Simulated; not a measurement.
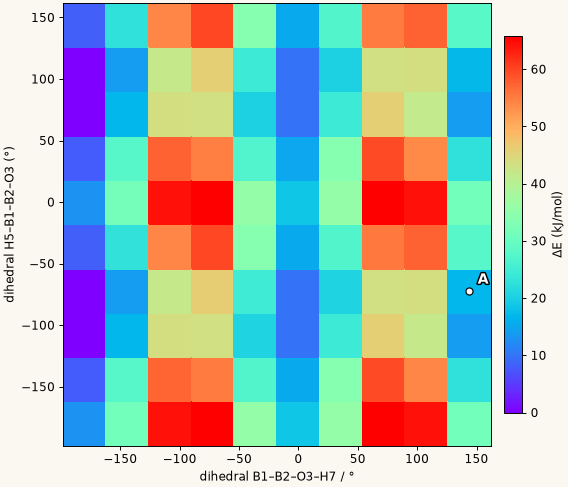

B2FH3O, SMILES BB(O)F. Coordinates scanned: (1) dihedral B1–B2–O3–H7; (2) dihedral H5–B1–B2–O3. Nothing is relaxed (all other coordinates rigid). Grid: 10 × 10 points; 98 points were computed and 2 follow by symmetry. Points are written as (first, second). Energies are in kJ/mol, from the lowest grid point. These are results of an electronic-structure code, RHF-MP2, frozen core/def2-TZVP, not measurements.

In the figure: one coloured cell a grid point, the point A.

### Is A at rest? If not, where is it pushed?

A, at (144°, −72°), is not a stationary point. The computed force is 0.78 kJ/mol for each degree towards larger values of dihedral B1–B2–O3–H7 and 0.25 kJ/mol for each degree towards smaller values of dihedral H5–B1–B2–O3.

Timing: the MP2/def2-TZVP run behind this (7 atoms in its input) needed 7.7 min of wall time on one thread of Arm Neoverse V2. The host was shared, and the program was a development build.
